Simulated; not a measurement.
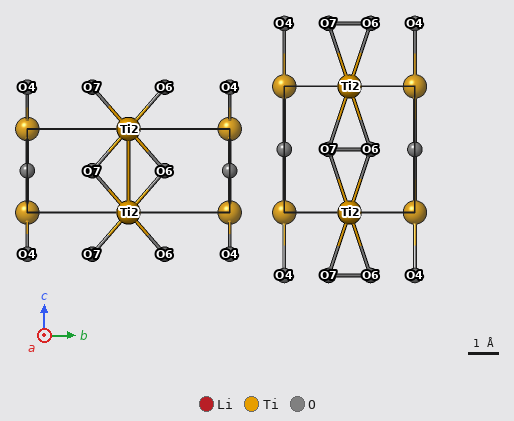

Two geometries of a crystal of LiTi$_{2}$O$_{4}$ (a generated structure, set up in P4/mmm) (coarse preliminary run), drawn at one scale. One is the start of a relaxation, the other its converged end. A ball-and-stick model of the cell of the calculation, seen along the a axis.

Level of theory: DFT PBE, scalar-relativistic, plane waves, PAW. (plane-wave cutoff 420 eV; k-point mesh 4 × 4 × 4; occupations gaussian; smearing width 0.1 eV; collinear spin; cell and atoms relaxed; force threshold 0.04 eV/Å; at most 70 steps)

Question: Which geometry has the lower energy?

Answer: The left one is the relaxed one. The energy falls by 1870 meV per atom in 19 accepted moves (23 points after the start). Largest force component: 1.6 eV/Å at the start, 0.023 eV/Å at the end. Pressure: 5.94 GPa at the start and 0.26 GPa at the end. The SCF was repeated 4 times at an unchanged geometry on a basis and grid sized afresh for the cell, which shifted the energy by 199 meV per atom at most. The largest moves relative to the cell, 0.13 Å, are those of O atoms. Ti and Li stay in place. Cell: a = b 4.454 → 6.904 Å (+55.0 %), c 4.299 → 2.849 Å (−33.7 %). Volume +59.2 %. Some distances before and after: Ti–Ti 3.150 → 4.882 Å, Ti–Ti 4.299 → 2.849 Å, Li–Ti 2.227 → 3.452 Å, O–O 1.432 → 2.470 Å. Among the angles between lasting bonds that change: O–Ti–O 143.2° → 98.1°, Ti–O–Ti 143.2° → 98.1°. The space group stays P4/mmm (No. 123). The program noted that the starting moments weren't kept. The run may lie on a higher electronic state than the lowest, so the end point isn't shown to be the ground-state structure.

The PBE cell relaxation behind this (7 atoms in its input) took 5.4 min of wall time on one thread of Intel Xeon Platinum 8488C (Sapphire Rapids), with a peak memory of 0.55 GiB. Command: `dft run input.yaml --threads 1 --pin off --max-ram 2560MiB --backend cpu --events-out ev --progress --plain --runs-dir out`. The host was shared with other jobs. The program was a development build.
